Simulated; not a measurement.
# Single-point calculation of Sr8YZr6O24 (part 1 of 2)

- system: Sr8YZr6O24 (defect cell, 39 atoms in the cell)
- method: DFT, HSE06, PAW, plane waves (unnamed code)

Figures and captions count atoms from 1; the log counts them from 0 in places.

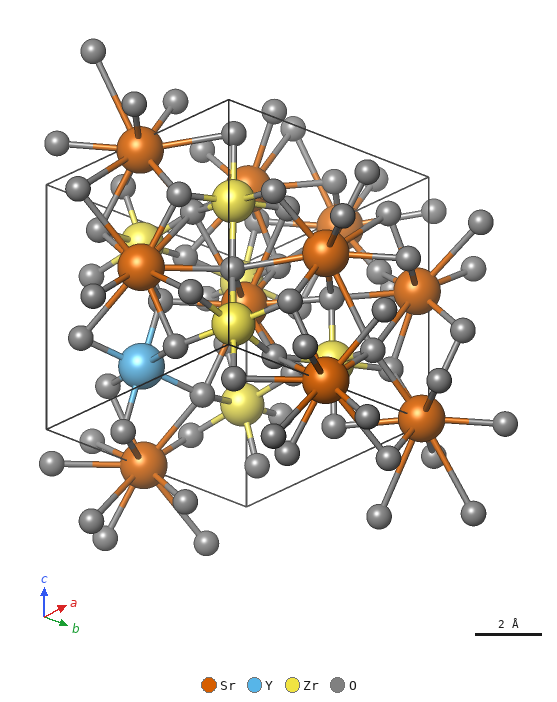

The structure (ball-and-stick view of the cell of the calculation, seen at an oblique angle; bonded neighbours outside the cell are drawn too).

Summary

| quantity | value |
| --- | --- |
| outcome | converged |
| electrons treated | 307 |
| free energy | −71008.1314 eV |
| Fermi energy | 7.281 eV |
| net moment of the cell | 5.00 μB |
| largest force (length of the vector) | 1.049 eV/Å |
| hardware | 8 threads of Intel Xeon, 14 GiB of memory available, shared host |
| wall time | 4.5 min (CPU time 32 min) |
| peak memory | 3.2 GiB |

Remarks

The program warns: the gap may close elsewhere in the zone; the state was not tested for a lower one. The k-point mesh is coarse for a cell of this size, so the results may not be converged.

The input
```yaml
crystal:
  lattice:
    - [8.260000, 0.000000, 0.000000]
    - [0.000000, 8.260000, 0.000000]
    - [0.000000, 0.000000, 8.260000]
  atoms:
    - { symbol: Sr, position: [0.986829, 0.977582, 0.011093] }
    - { symbol: Sr, position: [0.977960, 0.962323, 0.529059] }
    - { symbol: Sr, position: [0.998190, 0.487349, 0.008251] }
    - { symbol: Sr, position: [0.989704, 0.496269, 0.532952] }
    - { symbol: Sr, position: [0.511396, 0.002541, 0.965011] }
    - { symbol: Sr, position: [0.502376, 0.015369, 0.492965] }
    - { symbol: Sr, position: [0.520603, 0.536484, 0.971144] }
    - { symbol: Sr, position: [0.514248, 0.521781, 0.493269] }
    - { symbol: Y, position: [0.249151, 0.248350, 0.250087], spin: 0.077 }
    - { symbol: Zr, position: [0.249608, 0.250686, 0.750305] }
    - { symbol: Zr, position: [0.250815, 0.750683, 0.252609] }
    - { symbol: Zr, position: [0.250068, 0.749233, 0.750136] }
    - { symbol: Zr, position: [0.750749, 0.251391, 0.249380] }
    - { symbol: Zr, position: [0.751020, 0.250252, 0.750483] }
    - { symbol: Zr, position: [0.748421, 0.748837, 0.250705] }
    - { symbol: O, position: [0.192946, 0.207429, 0.989564], spin: 0.077 }
    - { symbol: O, position: [0.307462, 0.291033, 0.509975], spin: 0.077 }
    - { symbol: O, position: [0.289051, 0.789701, 0.001317] }
    - { symbol: O, position: [0.211437, 0.706204, 0.500766] }
    - { symbol: O, position: [0.792484, 0.215422, 0.000344] }
    - { symbol: O, position: [0.709324, 0.284657, 0.499122] }
    - { symbol: O, position: [0.712644, 0.789584, 0.014540], spin: 0.077 }
    - { symbol: O, position: [0.787206, 0.708643, 0.486957], spin: 0.077 }
    - { symbol: O, position: [0.989762, 0.316460, 0.280292], spin: 0.077 }
    - { symbol: O, position: [0.001298, 0.223542, 0.695564] }
    - { symbol: O, position: [0.000128, 0.721205, 0.203941] }
    - { symbol: O, position: [0.012366, 0.788453, 0.779763], spin: 0.077 }
    - { symbol: O, position: [0.510441, 0.180445, 0.219324], spin: 0.077 }
    - { symbol: O, position: [0.499267, 0.276452, 0.802402] }
    - { symbol: O, position: [0.499219, 0.779148, 0.301254] }
    - { symbol: O, position: [0.488191, 0.713057, 0.722393], spin: 0.077 }
    - { symbol: O, position: [0.200465, 0.989257, 0.300093], spin: 0.077 }
    - { symbol: O, position: [0.286890, 0.000069, 0.715059] }
    - { symbol: O, position: [0.296859, 0.509242, 0.198811], spin: 0.077 }
    - { symbol: O, position: [0.213107, 0.499739, 0.787889] }
    - { symbol: O, position: [0.792933, 0.999810, 0.286811] }
    - { symbol: O, position: [0.713471, 0.013412, 0.716387], spin: 0.077 }
    - { symbol: O, position: [0.702564, 0.499366, 0.212539] }
    - { symbol: O, position: [0.787301, 0.487094, 0.783151], spin: 0.077 }
  symmetry: { detect: false }
kpoints:
  mp_grid: { grid: [1, 1, 1], shift: [0.25, 0.25, 0.25] }
hamiltonian:
  xc: hse06
magnetization:
  spin_polarized: true
scf:
  occupations: { method: fermi_dirac, width: 0.01 }
output:
  forces: true
  eigenvalues: true
  populations: true
  eigenstates: { kpoints: [[0.25, 0.25, 0.25]], e_range: [-6.0, 6.0], localisation: true }
```

Run as:
```bash
dft run in.yaml --threads 8 --pin off --max-ram 13300MiB --runs-dir r --events-out ev --progress --plain
```

Output
```
Pseudopotentials: kind: paw
Functional definition: HSE06
  parameter a = 0.25
  parameter omega = 0.11/bohr
  exchange = pbe_x - a*pbe_x_sr(omega) + a*exact_x_sr(omega)
  correlation = pbe_c
Crystal: 39 atoms, lattice volume = 563.560 Å³
Basis set: ecut = 420 eV, 11067 PW (Γ), exchange–correlation on 120×120×120 points (8 copies of the dense FFT grid, shifted against one another)
Bands: 194, of which v1, the nominal top of the filled ones, is band 154 counted from 1 (153 counted from 0)
Symmetry: 1 space group operations
k-points: 1
Non-local potential: Sr, projectors of the file, l = 0: 3, l = 1: 2, l = 2: 2
Non-local potential: Y, projectors of the file, l = 0: 3, l = 1: 2, l = 2: 2, l = 3: 1
Non-local potential: Zr, projectors of the file, l = 0: 3, l = 1: 2, l = 2: 2, l = 3: 2
Non-local potential: O, projectors of the file, l = 0: 2, l = 1: 2, l = 2: 1
PAW form: soft (Blöchl's): semilocal exchange-correlation on the pseudo side does not see the compensation charge
PAW frozen core: Sr, regenerated for the run's functional, and the local potential with it (the file was generated under x = pbe(κ = 0.804, μ = 0.2195149727645171), c = pbe(β = 0.06672455060314922))
PAW frozen core: Y, regenerated for the run's functional, and the local potential with it (the file was generated under x = pbe(κ = 0.804, μ = 0.2195149727645171), c = pbe(β = 0.06672455060314922))
PAW frozen core: Zr, regenerated for the run's functional, and the local potential with it (the file was generated under x = pbe(κ = 0.804, μ = 0.2195149727645171), c = pbe(β = 0.06672455060314922))
PAW frozen core: O, regenerated for the run's functional, and the local potential with it (the file was generated under x = pbe(κ = 0.804, μ = 0.2195149727645171), c = pbe(β = 0.06672455060314922))
PAW one-centre angular grid: Sr, 110 points (default); XC on 64 Gauss nodes
PAW one-centre angular grid: Y, 590 points (default); XC on 64 Gauss nodes
PAW one-centre angular grid: Zr, 590 points (default); XC on 64 Gauss nodes
PAW one-centre angular grid: O, 110 points (default); XC on 96 Gauss nodes
Initial density: superposition of atomic densities (chi_scale 0.1, normalization cell, long waves kept (reshape's long-wave potential 0.11 eV rms))
Starting moments: Σ|m| = 1.001 μB on 13 of 39 sites
Initial wavefunctions: pseudopotential atomic-orbital guess
Functional: x = pbe(κ = 0.804, μ = 0.2195149727645171), c = pbe(β = 0.06672455060314922), warm-up for x = pbe(κ = 0.804, μ = 0.2195149727645171) + 0.25 (exact − pbe) at short range (hse, ω = 0.20786987370883472 Å⁻¹), c = pbe(β = 0.06672455060314922); HSE06 as pw.x's `hse` composes it (authors' and Libxc's form: `xc: wpbeh`)
iter 1 solved again at ethr=1.28e-2 eV; its pass at ethr=1.00e-1 eV (dr2=3.91e1 eV) is discarded
SCF iter   1: F=—  HF=-70982.873365 eV  |F-HF|=—  |Δ(HF+E_count)|=         —  Δρ=3.91e-2 (↑3.46e-2 ↓3.91e-2)  dr2=4.01e1  dr2_m=9.23e-2  M=0.975 μB ∫|m|=1.097 μB  β_m=0.30  ethr=1.28e-2  ⟨swp⟩=3.0  Hψ=1990  notcnv=0
preconditioner: auto → none  [insulator: Δε(μ)=0.088 eV  Ē_g=13.400 eV  σ=0.010 eV  W_gap=0.98  n_scr=146 (ndim 8)  ℏωp=24.3 eV  f_vac=0.001  D(μ)=2.44/eV (n_scr^D=6)]
SCF iter   2: F=—  HF=-70989.555128 eV  |F-HF|=—  |Δ(HF+E_count)|=    6.68e0  Δρ=4.77e-2 (↑4.12e-2 ↓4.77e-2)  dr2=8.60e1  dr2_m=1.14e-1  M=0.954 μB ∫|m|=1.074 μB  β_m=0.30  ethr=1.28e-2  ⟨swp⟩=8.0  Hψ=1032  notcnv=0
SCF iter   3: F=—  HF=-70977.975362 eV  |F-HF|=—  |Δ(HF+E_count)|=    1.16e1  Δρ=2.28e-2 (↑1.93e-2 ↓2.28e-2)  dr2=1.41e1  dr2_m=7.98e-2  M=0.949 μB ∫|m|=1.090 μB  β_m=0.30  ethr=1.28e-2  ⟨swp⟩=6.0  Hψ=998  notcnv=0
SCF iter   4: F=—  HF=-70977.843542 eV  |F-HF|=—  |Δ(HF+E_count)|=   1.32e-1  Δρ=2.42e-2 (↑2.08e-2 ↓2.42e-2)  dr2=1.71e1  dr2_m=5.27e-2  M=1.028 μB ∫|m|=1.149 μB  β_m=0.30  ethr=4.58e-3  ⟨swp⟩=6.0  Hψ=892  notcnv=0
SCF iter   5: F=—  HF=-70978.452616 eV  |F-HF|=—  |Δ(HF+E_count)|=   6.09e-1  Δρ=2.55e-2 (↑2.02e-2 ↓2.55e-2)  dr2=1.92e1  dr2_m=1.02e-1  M=0.927 μB ∫|m|=1.079 μB  β_m=0.30  ethr=4.58e-3  ⟨swp⟩=6.0  Hψ=897  notcnv=0
SCF iter   6: F=—  HF=-70977.378607 eV  |F-HF|=—  |Δ(HF+E_count)|=    1.07e0  Δρ=1.91e-2 (↑1.79e-2 ↓1.91e-2)  dr2=9.26e0  dr2_m=1.45e-1  M=1.380 μB ∫|m|=1.481 μB  β_m=0.30  ethr=4.58e-3  ⟨swp⟩=5.0  Hψ=832  notcnv=0
SCF iter   7: F=—  HF=-70976.793522 eV  |F-HF|=—  |Δ(HF+E_count)|=   5.85e-1  Δρ=1.40e-2 (↑1.08e-2 ↓1.40e-2)  dr2=4.77e0  dr2_m=1.61e-1  M=2.134 μB ∫|m|=2.203 μB  β_m=0.30  ethr=3.02e-3  ⟨swp⟩=2.0  Hψ=776  notcnv=0
SCF iter   8: F=—  HF=-70977.156346 eV  |F-HF|=—  |Δ(HF+E_count)|=   3.63e-1  Δρ=2.04e-2 (↑1.34e-2 ↓2.04e-2)  dr2=1.13e1  dr2_m=2.29e-1  M=2.118 μB ∫|m|=2.230 μB  β_m=0.30  ethr=1.55e-3  ⟨swp⟩=6.0  Hψ=832  notcnv=0
SCF iter   9: F=—  HF=-70977.192386 eV  |F-HF|=—  |Δ(HF+E_count)|=   3.60e-2  Δρ=1.94e-2 (↑1.61e-2 ↓1.94e-2)  dr2=1.01e1  dr2_m=3.98e-1  M=2.989 μB ∫|m|=3.087 μB  β_m=0.30  ethr=1.55e-3  ⟨swp⟩=4.5  Hψ=813  notcnv=0
SCF iter  10: F=—  HF=-70976.921484 eV  |F-HF|=—  |Δ(HF+E_count)|=   2.71e-1  Δρ=1.16e-2 (↑6.17e-3 ↓1.16e-2)  dr2=1.62e0  dr2_m=2.51e-1  M=3.345 μB ∫|m|=3.457 μB  β_m=0.30  ethr=1.55e-3  ⟨swp⟩=2.5  Hψ=777  notcnv=0
SCF iter  11: F=—  HF=-70976.999024 eV  |F-HF|=—  |Δ(HF+E_count)|=   7.75e-2  Δρ=1.09e-2 (↑1.09e-2 ↓1.06e-2)  dr2=1.00e0  dr2_m=4.42e-1  M=4.987 μB ∫|m|=5.085 μB  β_m=1.00  ethr=5.27e-4  ⟨swp⟩=4.5  Hψ=789  notcnv=0
SCF iter  12: F=—  HF=-70977.107180 eV  |F-HF|=—  |Δ(HF+E_count)|=   1.08e-1  Δρ=7.65e-3 (↑4.47e-3 ↓7.65e-3)  dr2=4.28e-1  dr2_m=1.31e-1  M=5.000 μB ∫|m|=5.319 μB  β_m=0.30  ethr=3.27e-4  ⟨swp⟩=4.5  Hψ=818  notcnv=0
SCF iter  13: F=—  HF=-70977.170924 eV  |F-HF|=—  |Δ(HF+E_count)|=   6.37e-2  Δρ=8.89e-3 (↑3.37e-3 ↓8.89e-3)  dr2=7.13e-1  dr2_m=1.43e-1  M=5.000 μB ∫|m|=5.372 μB  β_m=0.30  ethr=1.39e-4  ⟨swp⟩=6.5  Hψ=848  notcnv=0  defer=1
SCF iter  14: F=—  HF=-70977.200370 eV  |F-HF|=—  |Δ(HF+E_count)|=   2.94e-2  Δρ=7.11e-3 (↑2.39e-3 ↓7.11e-3)  dr2=3.65e-1  dr2_m=8.54e-2  M=5.000 μB ∫|m|=5.402 μB  β_m=0.30  ethr=1.39e-4  ⟨swp⟩=4.0  Hψ=794  notcnv=0  defer=1
SCF iter  15: F=—  HF=-70977.209417 eV  |F-HF|=—  |Δ(HF+E_count)|=   9.05e-3  Δρ=5.19e-3 (↑1.87e-3 ↓5.19e-3)  dr2=2.13e-1  dr2_m=4.96e-2  M=5.000 μB ∫|m|=5.422 μB  β_m=0.30  ethr=1.19e-4  ⟨swp⟩=2.0  Hψ=776  notcnv=0
Mixer restart at iter 15: flushing history
spin-set hold released at iteration 15 (site moments contracting): the magnetisation degrees of freedom join the quasi-Newton model from the next iteration; the mixer history was flushed
SCF iter  16: F=—  HF=-70977.354438 eV  |F-HF|=—  |Δ(HF+E_count)|=   1.45e-1  Δρ=1.29e-2 (↑2.82e-3 ↓1.29e-2)  dr2=2.73e0  dr2_m=1.60e-1  M=5.000 μB ∫|m|=5.480 μB  β_m=0.13  ethr=6.93e-5  ⟨swp⟩=8.0  Hψ=1109  notcnv=0  recentre
SCF iter  17: F=—  HF=-70977.207207 eV  |F-HF|=—  |Δ(HF+E_count)|=   1.47e-1  Δρ=3.80e-3 (↑1.71e-3 ↓3.80e-3)  dr2=8.59e-2  dr2_m=3.20e-2  M=5.000 μB ∫|m|=5.446 μB  β_m=0.13  ethr=6.93e-5  ⟨swp⟩=8.0  Hψ=1072  notcnv=0  defer=2
SCF iter  18: F=—  HF=-70977.209882 eV  |F-HF|=—  |Δ(HF+E_count)|=   2.67e-3  Δρ=3.06e-3 (↑1.51e-3 ↓3.06e-3)  dr2=5.24e-2  dr2_m=2.05e-2  M=5.000 μB ∫|m|=5.459 μB  β_m=0.05  ethr=2.80e-5  ⟨swp⟩=4.0  Hψ=787  notcnv=0
SCF iter  19: F=—  HF=-70977.210663 eV  |F-HF|=—  |Δ(HF+E_count)|=   7.81e-4  Δρ=2.23e-3 (↑1.36e-3 ↓2.23e-3)  dr2=1.25e-2  dr2_m=1.39e-2  M=5.000 μB ∫|m|=5.468 μB  β_m=0.04  ethr=1.71e-5  ⟨swp⟩=5.0  Hψ=798  notcnv=0
Initial density: handed on by an earlier stage of this run
Starting moments: Σ|m| = 1.001 μB on 13 of 39 sites; this step starts from the density that it was given
Initial wavefunctions: those handed on with the density
Functional: x = pbe(κ = 0.804, μ = 0.2195149727645171) + 0.25 (exact − pbe) at short range (hse, ω = 0.20786987370883472 Å⁻¹), c = pbe(β = 0.06672455060314922); HSE06 as pw.x's `hse` composes it (authors' and Libxc's form: `xc: wpbeh`)
Exchange kernel: α = 0.2500, screened, ω = 0.2079 Å⁻¹, Wigner–Seitz truncation, v(0) = 798.7033 eV·Å³, q-mesh 1×1×1, nearest image of the exchange supercell L = 8.26 Å, pair-density grid 40×40×40, without the augmentation charges, whose exchange is taken in its separable form (sized by the pseudopotential files, 60×60×60 at the most)
Frozen-core exchange: fock
preconditioner: auto → none  [insulator: Δε(μ)=0.348 eV  Ē_g=15.762 eV  σ=0.010 eV  W_gap=1.00  n_scr=146 (ndim 8)  ℏωp=24.3 eV  f_vac=0.008  D(μ)=0.00/eV (n_scr^D=0)]
hybrid outer 1: dexx = +2.709e-1 eV, tail = 2.28e-1 eV
preconditioner: auto → none  [insulator: Δε(μ)=0.495 eV  Ē_g=15.680 eV  σ=0.010 eV  W_gap=1.00  n_scr=146 (ndim 8)  ℏωp=24.3 eV  f_vac=0.009  D(μ)=0.00/eV (n_scr^D=0)]
hybrid outer 2: dexx = +1.109e-1 eV, tail = 1.71e-1 eV, Δε = 1.17e-1 eV (about 2.75e-2 eV left of the loop's levels), ΔF = 2.58e-1 eV/Å (tail 4.59e-1)
preconditioner: auto → none  [insulator: Δε(μ)=0.532 eV  Ē_g=15.675 eV  σ=0.010 eV  W_gap=1.00  n_scr=146 (ndim 8)  ℏωp=24.3 eV  f_vac=0.010  D(μ)=0.00/eV (n_scr^D=0)]
Mixer restart at iter 6: flushing history
hybrid outer 3: dexx = +1.638e-1 eV, tail = 1.59e-4 eV, Δε = 2.30e-1 eV (about 1.97e-2 eV left of the loop's levels), ΔF = 4.76e-1 eV/Å (tail 1.55e-1)
preconditioner: auto → none  [insulator: Δε(μ)=0.559 eV  Ē_g=15.677 eV  σ=0.010 eV  W_gap=1.00  n_scr=146 (ndim 8)  ℏωp=24.3 eV  f_vac=0.010  D(μ)=0.00/eV (n_scr^D=0)]
SCF iter  14: F=—  HF=-71008.131435 eV  |F-HF|=—  |Δ(HF+E_count)|=   2.88e-9  Δρ=1.19e-6 (↑5.18e-7 ↓1.19e-6)  dr2=2.02e-8  dr2_m=1.71e-9  M=5.000 μB ∫|m|=6.121 μB  β_m=0.57  ethr=4.47e-12 (applied; sched 2.03e-12)  ⟨swp⟩=5.0  Hψ=909  notcnv=0  defer=2
SCF iter  15: F=—  HF=-71008.131435 eV  |F-HF|=—  |Δ(HF+E_count)|=   1.88e-9  Δρ=6.85e-7 (↑3.83e-7 ↓6.85e-7)  dr2=4.54e-9  dr2_m=9.83e-10  M=5.000 μB ∫|m|=6.121 μB  β_m=0.64  ethr=4.50e-12 (applied; sched 2.03e-12)  ⟨swp⟩=5.5  Hψ=913  notcnv=0  defer=2
SCF iter  16: F=—  HF=-71008.131435 eV  |F-HF|=—  |Δ(HF+E_count)|=  7.86e-10  Δρ=5.66e-7 (↑2.66e-7 ↓5.66e-7)  dr2=2.75e-9  dr2_m=6.54e-10  M=5.000 μB ∫|m|=6.121 μB  β_m=0.78  ethr=3.66e-12 (applied; sched 1.06e-12)  ⟨swp⟩=4.5  Hψ=745  notcnv=0  defer=3
SCF iter  17: F=—  HF=-71008.131435 eV  |F-HF|=—  |Δ(HF+E_count)|=   1.00e-9  Δρ=5.92e-7 (↑2.32e-7 ↓5.92e-7)  dr2=4.62e-9  dr2_m=4.40e-10  M=5.000 μB ∫|m|=6.121 μB  β_m=0.67  ethr=4.09e-12 (applied; sched 1.00e-12)  ⟨swp⟩=3.5  Hψ=825  notcnv=0
SCF iter  18: F=—  HF=-71008.131435 eV  |F-HF|=—  |Δ(HF+E_count)|=  8.15e-10  Δρ=4.40e-7 (↑2.06e-7 ↓4.40e-7)  dr2=3.83e-9  dr2_m=1.50e-10  M=5.000 μB ∫|m|=6.121 μB  β_m=0.53  ethr=4.09e-12 (applied; sched 1.00e-12)  ⟨swp⟩=4.5  Hψ=832  notcnv=0
SCF iter  19: F=—  HF=-71008.131435 eV  |F-HF|=—  |Δ(HF+E_count)|=  1.60e-10  Δρ=2.68e-7 (↑1.01e-7 ↓2.68e-7)  dr2=8.06e-10  dr2_m=9.93e-11  M=5.000 μB ∫|m|=6.121 μB  β_m=0.49  ethr=3.33e-12 (applied; sched 1.00e-12)  ⟨swp⟩=2.0  Hψ=695  notcnv=0
SCF iter  20: F=—  HF=-71008.131435 eV  |F-HF|=—  |Δ(HF+E_count)|=  1.46e-10  Δρ=1.98e-7 (↑7.79e-8 ↓1.98e-7)  dr2=4.79e-10  dr2_m=5.28e-11  M=5.000 μB ∫|m|=6.121 μB  β_m=0.41  ethr=3.36e-12 (applied; sched 1.00e-12)  ⟨swp⟩=4.0  Hψ=701  notcnv=0
SCF iter  21: F=-71008.131435 eV  HF=-71008.131435 eV  |F-HF|=5.82e-11  |Δ(HF+E_count)|=  1.46e-11  Δρ=1.18e-7 (↑6.01e-8 ↓1.18e-7)  dr2=6.37e-11  dr2_m=3.34e-11  M=5.000 μB ∫|m|=6.121 μB  ethr=3.37e-12 (applied; sched 1.00e-12)  ⟨swp⟩=3.5  Hψ=699  notcnv=0
SCF 5 converged in 21 iterations: F = -71008.131435 eV  dr2 = 6.37e-11
  Residual-converged pass: ⟨swp⟩=3.0  Hψ=818  notcnv=0  max |occ|·‖R‖ = 1.6e-7 eV (tolerance 2.7e-7 eV)  dr2=7.08e-11  dr2_m=3.33e-11  dr2_onsite=5.82e-12  max |Δocc| = 3.8e-22
```
